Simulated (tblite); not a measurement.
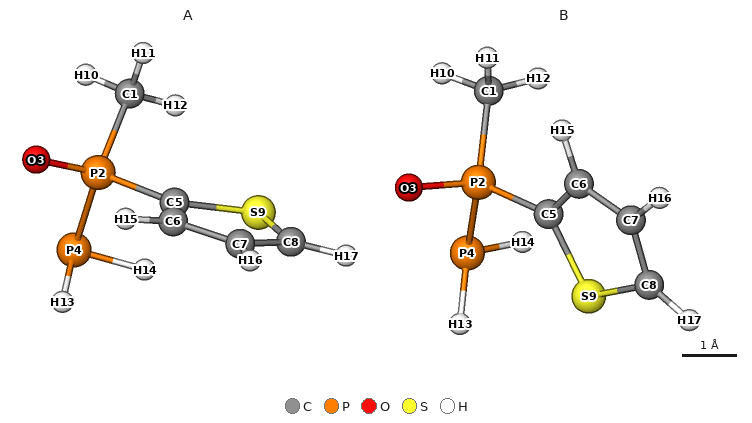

Two geometries of C5H8OP2S, drawn at one scale. One is the start of a relaxation, the other its converged end. The picture is a ball-and-stick view, seen from a free direction.

Level of theory: tblite 0.8.0, GFN2-xTB geometry optimisation, gas phase. 

> Which of the two is the end point?

Structure A is the relaxed one. H15 moves most after the best rigid fit: 2.07 Å. Largest moves by element: H 2.07 Å, S 1.86 Å, C 0.97 Å, O 0.56 Å, P 0.40 Å. Among the contacts that change: C8–S9 1.851 → 1.717 Å, C6–C7 1.351 → 1.410 Å, P2–O3 1.517 → 1.468 Å, C1–H10 1.136 → 1.089 Å. Among the angles between lasting bonds that change: H13–P4–H14 115.0° → 93.2°, P2–P4–H13 109.5° → 90.1°, P2–P4–H14 111.9° → 94.3°. Among other motions, torsion angles change about P2–C5 by about 80°. Over 159 geometry steps the energy falls by 158.7 kJ/mol.

The GFN2-xTB geometry optimisation behind this (17 atoms in its input) took 1.6 s of wall time on one thread of Arm Neoverse V1, with a peak memory of 0.18 GiB. The host was shared with other jobs, which can slow a run.
